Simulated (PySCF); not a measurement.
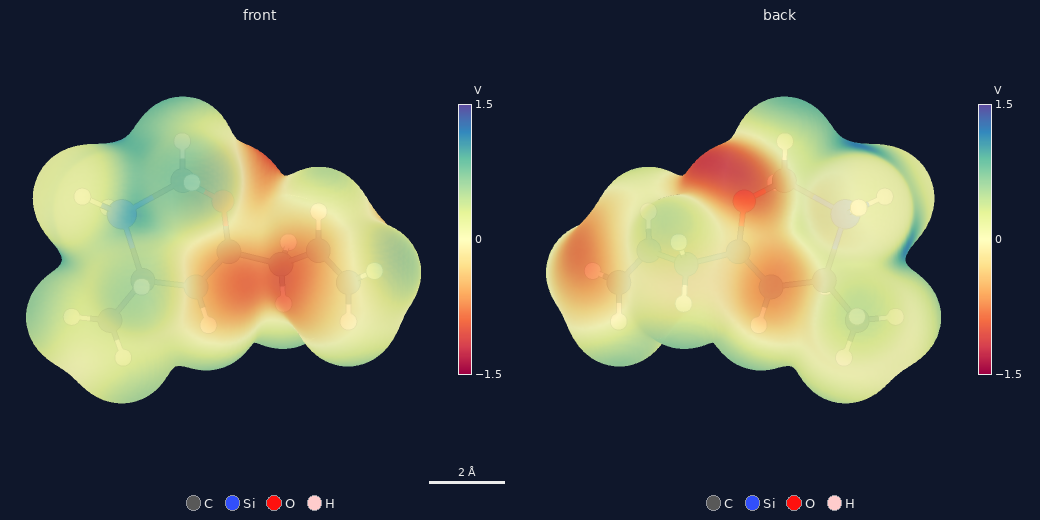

*C₈H₁₄OSi. The electrostatic potential painted on the density surface at 0.002 e/bohr³, seen from the front and from behind; the colour scale runs from red (negative) to blue (positive).*

Geometry: GFN2-xTB.

Level of theory: PBE0/pcSseg-1, SCF density, gas phase, non-relativistic (PySCF 2.14.0).

```yaml
atoms:
  - { symbol: C, position_ang: [3.8255, -0.1626, 0.7363] }
  - { symbol: C, position_ang: [2.9596, 0.2835, -0.1529] }
  - { symbol: C, position_ang: [1.9168, -0.5597, -0.8207] }
  - { symbol: C, position_ang: [0.5370, -0.0348, -0.4884] }
  - { symbol: C, position_ang: [-0.2934, -0.6953, 0.3140] }
  - { symbol: C, position_ang: [-1.6993, -0.3291, 0.7086] }
  - { symbol: C, position_ang: [-2.5802, -1.5792, 0.7330] }
  - { symbol: Si, position_ang: [-2.3426, 1.0300, -0.4576] }
  - { symbol: C, position_ang: [-0.7188, 2.0003, -0.6908] }
  - { symbol: O, position_ang: [0.3321, 1.1539, -1.1294] }
  - { symbol: H, position_ang: [3.8477, -1.1973, 1.0377] }
  - { symbol: H, position_ang: [4.5547, 0.4826, 1.1961] }
  - { symbol: H, position_ang: [2.9493, 1.3266, -0.4394] }
  - { symbol: H, position_ang: [2.0484, -0.4904, -1.9041] }
  - { symbol: H, position_ang: [2.0079, -1.6004, -0.5117] }
  - { symbol: H, position_ang: [0.0670, -1.6270, 0.7282] }
  - { symbol: H, position_ang: [-1.6674, 0.0646, 1.7352] }
  - { symbol: H, position_ang: [-2.6368, -2.0248, -0.2576] }
  - { symbol: H, position_ang: [-2.1782, -2.3239, 1.4189] }
  - { symbol: H, position_ang: [-3.5893, -1.3266, 1.0515] }
  - { symbol: H, position_ang: [-2.7816, 0.4840, -1.7439] }
  - { symbol: H, position_ang: [-3.3663, 1.8820, 0.1512] }
  - { symbol: H, position_ang: [-0.4182, 2.4865, 0.2469] }
  - { symbol: H, position_ang: [-0.7858, 2.7768, -1.4534] }
```

Which sites attract a positive test charge, and which a negative one?

A positive charge is drawn to the negative regions and a negative charge to the positive ones. The most negative region (about −1.1 V) lies over O10, the most positive (about +1.1 V) over Si8. O10 is a likely acceptor of a hydrogen bond.

Run time: the PBE0/pcSseg-1 NMR shielding run behind this (24 atoms in its input) took 59 s of wall time on one thread of Arm Neoverse V2, with a peak memory of 1.1 GiB. The host was shared with other jobs.
